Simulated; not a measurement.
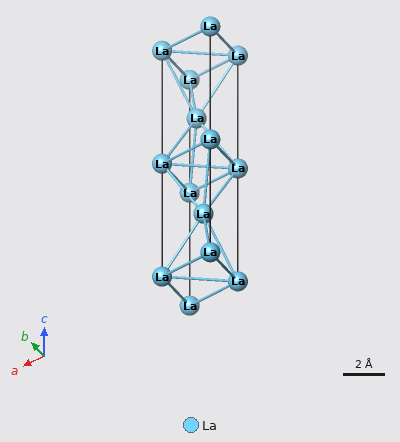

*The structure as given in the input (ball-and-stick view of the cell of the calculation, seen at an oblique angle). An atom can appear more than once, as a periodic image.*

# La: single-point calculation

System: La (P6₃/mmc, 4 atoms in the cell).
Method: DFT PBE, scalar-relativistic, plane waves, PAW, no spin polarisation.

### Input file
```yaml
crystal:
  lattice:
    - [3.7699997916, 0.0, 0.0]
    - [-1.8849998958, 3.2649155918, 0.0]
    - [0.0, 0.0, 12.1299993295]
  atoms:
    - { symbol: La, position: [0.0, 0.0, 0.0] }
    - { symbol: La, position: [0.0, 0.0, 0.5] }
    - { symbol: La, position: [0.3333333333, 0.6666666667, 0.25] }
    - { symbol: La, position: [0.6666666667, 0.3333333333, 0.75] }
basis:
  ecutwfc: 420
  ecutrho_ratio: 4
kpoints:
  mp_grid: { grid: [10, 10, 4] }
hamiltonian:
  xc: pbe
scf:
  occupations: { method: gaussian, width: 0.05 }
output:
  forces: true
  stress: true
  eigenvalues: true
```

Run as:
```bash
dft run input.yaml --threads 4 --pin off --max-ram 9216MiB --backend cpu --events-out ev --progress --plain --runs-dir out
```

### The program's output
```
Engine: dft, aarch64-unknown-linux-gnu
Pseudopotentials: kind: paw
Pseudopotential: La, paw, valence charge 11, recommended cutoff 420 eV (normal), La.paw
Functional definition: PBE
  parameter kappa = 0.804
  parameter beta = 0.06672455060314922
  exchange = pbe_x(kappa = kappa, mu = beta*pi^2/3)
  correlation = pbe_c(beta = beta)
Crystal: 4 atoms, lattice volume = 149.305 Å³
Basis set: ecut = 420 eV, 2909 PW (Γ), exchange–correlation on 54×54×180 points (8 copies of the dense FFT grid, shifted against one another)
Bands: 27, of which v1, the nominal top of the filled ones, is band 22 counted from 1 (21 counted from 0)
Symmetry: 24 space group operations
Space group: P63/mmc (ITA 194), of the structure as read, at distance tolerance 5.3e-5 Å
k-points: 42 of 400
Non-local potential: La, projectors of the file, l = 0: 3, l = 1: 2, l = 2: 2, l = 3: 3
PAW form: soft (Blöchl's): semilocal exchange-correlation on the pseudo side does not see the compensation charge
PAW one-centre angular grid: La, 590 points (default); XC on 64 Gauss nodes
Initial density: superposition of atomic densities (neutral atoms: chi_scale 0, normalization atom), corrected by the library's trained network
Initial wavefunctions: pseudopotential atomic-orbital guess
Functional: x = pbe(κ = 0.804, μ = 0.2195149727645171), c = pbe(β = 0.06672455060314922)
SCF iter   1: F=—  HF=-25000.380915 eV  |F-HF|=—  |Δ(HF+E_count)|=         —  Δρ=3.25e-3  dr2=1.70e-2  ethr=1.77e-3  ⟨swp⟩=7.4  Hψ=6008  notcnv=0
preconditioner: auto → Kerker (q_TF=auto, 2.226 Å⁻¹)  [metal: Δε(μ)=0.021 eV  Ē_g=11.931 eV  σ=0.050 eV  W_gap=0.24  n_scr=38 (ndim 8)  ℏωp=18.2 eV  f_vac=0.000  D(μ)=7.56/eV (n_scr^D=64)]
SCF iter   2: F=—  HF=-25000.380300 eV  |F-HF|=—  |Δ(HF+E_count)|=   6.15e-4  Δρ=1.99e-3  dr2=6.31e-3  ethr=3.86e-5  ⟨swp⟩=2.8  Hψ=2563  notcnv=0  defer=18
SCF iter   3: F=—  HF=-25000.381422 eV  |F-HF|=—  |Δ(HF+E_count)|=   1.12e-3  Δρ=3.80e-4  dr2=3.03e-4  ethr=1.43e-5  ⟨swp⟩=2.6  Hψ=2115  notcnv=0  defer=18
SCF iter   4: F=—  HF=-25000.381398 eV  |F-HF|=—  |Δ(HF+E_count)|=   2.44e-5  Δρ=9.86e-5  dr2=2.67e-5  ethr=6.88e-7  ⟨swp⟩=2.1  Hψ=1536  notcnv=0  defer=18
SCF iter   5: F=—  HF=-25000.381443 eV  |F-HF|=—  |Δ(HF+E_count)|=   4.54e-5  Δρ=3.13e-5  dr2=9.83e-7  ethr=6.07e-8  ⟨swp⟩=2.0  Hψ=1793  notcnv=0  defer=20
SCF iter   6: F=—  HF=-25000.381444 eV  |F-HF|=—  |Δ(HF+E_count)|=   6.63e-7  Δρ=8.47e-6  dr2=1.06e-7  ethr=2.27e-10  ⟨swp⟩=10.8  Hψ=6491  notcnv=0
SCF iter   7: F=-25000.381444 eV  HF=-25000.381444 eV  |F-HF|=1.15e-9  |Δ(HF+E_count)|=   2.57e-8  Δρ=2.07e-6  dr2=7.88e-9  ethr=2.27e-10  ⟨swp⟩=5.4  Hψ=3855  notcnv=0
SCF 1 converged in 7 iterations: F = -25000.381444 eV  dr2 = 7.88e-9
  greatest PAW one-centre occupation: 0.974 electrons in one spin orbital (limit 2), on the La atom at site 3 (counted from 0), in its partial waves of l = 0
SCF converged after 7 iterations
Free energy (F): -25000.381444 eV
Harris-Foulkes:  -25000.381444 eV  (|F-HF|=1.15e-9)
Internal energy: -25000.371802 eV  (E = F + TS)
E sigma→0 (E₀):  -25000.376623 eV
Entropy (-TS):   -0.009642 eV (-2.411 meV/atom)
Fermi energy:    10.989114 eV
--- Per-component energies (eV) ---
  E_band       = -184.500089
  E_kinetic    = 771.229840
  E_local      = -1343.474373  (includes V_loc(G=0)·N_el)
  E_nonlocal   = 378.249232
  E_hartree    = 424.988281
  E_xc         = -556.821915
  E_vxc        = -589.615267  (∫ρ·V_xc dr)
  E_paw        = -21663.071266  (= ΣΔE_a)
  E_vpaw       = -250.864452  (= ΣTr[D̂ρ^β])
  E_aug_tail   = -0.000001  (compensation charges beyond the density's cutoff)
  E_ewald      = -3011.471600
  E_smearing   = -0.009642  (= −TS)
  E_closure    = 0.000000  (closes the sum)
  Σ components = -25000.381444   (vs F -25000.381444, Δ=0.00e0)
--- Forces (eV/Å), atoms counted from 1 ---
  atom   1  La    -0.00000000     0.00000000    -0.00000000
  atom   2  La     0.00000000     0.00000000     0.00000000
  atom   3  La    -0.00000000    -0.00000000     0.00000000
  atom   4  La     0.00000000     0.00000000     0.00000000
  max |Σ_I F_I| component: 4.63e-18 eV/Å
--- Stress (GPa, compression-positive) ---
        0.061468      -0.000000       0.000000
        0.000000       0.061468       0.000000
        0.000000       0.000000      -0.269076
  P = ⅓ Tr σ = -0.0487 GPa (-0.487 kbar)
--- Band table (eV; the first three rows and the last of 42) ---
  k-point 0: bands = ["-21.9077", "-21.8128", "-21.8026", "-21.7044", "-6.2653", "-5.6106", "-5.6061", "-5.0763", "-5.0763", "-4.9924", "-4.9924", "-4.9731", "-4.9731", "-4.8866", "-4.8866", "-4.8610", "7.7560", "9.0753", "9.0908", "9.2217", "11.4537", "11.5843", "12.1874", "12.2002", "12.2226", "12.2226", "12.2779"]
  k-point 1: bands = ["-21.9002", "-21.8466", "-21.7683", "-21.7124", "-6.2178", "-5.8686", "-5.3352", "-5.0693", "-5.0693", "-5.0199", "-5.0199", "-4.9452", "-4.9452", "-4.9221", "-4.8940", "-4.8940", "7.8767", "8.6687", "9.2443", "9.2818", "11.5252", "11.8018", "11.9865", "12.2391", "12.2391", "12.2925", "12.2925"]
  k-point 2: bands = ["-21.8788", "-21.8788", "-21.7349", "-21.7349", "-6.0803", "-6.0803", "-5.0917", "-5.0917", "-5.0495", "-5.0495", "-5.0495", "-5.0495", "-4.9147", "-4.9147", "-4.9147", "-4.9147", "8.2109", "8.2109", "9.2906", "9.2906", "11.7386", "11.7386", "12.1510", "12.1510", "12.2742", "12.2742", "12.2742"]
  k-point 41: bands = ["-21.6834", "-21.6834", "-21.6625", "-21.6625", "-5.9652", "-5.9652", "-5.8987", "-5.8987", "-5.6794", "-5.6794", "-5.5739", "-5.5739", "-5.2671", "-5.2671", "-5.1656", "-5.1656", "9.8994", "9.8994", "10.5268", "10.5268", "10.8944", "10.8944", "10.9684", "10.9684", "11.8014", "11.8014", "11.8794"]
```

### Summary

- outcome: converged
- space group (tolerance 0.01 Å): P6₃/mmc (194)
- electrons treated: 44
- free energy: −25000.3814 eV
- Fermi energy: 10.989 eV
- gap on the k-point mesh: none (metallic)
- pressure: −0.05 GPa
- largest force (length of the vector): under 0.001 eV/Å
- hardware: 4 threads of Arm Neoverse V1, 24 GiB of memory available, shared host
- wall time: 4.6 s (CPU time 17 s)
- peak memory: 0.54 GiB
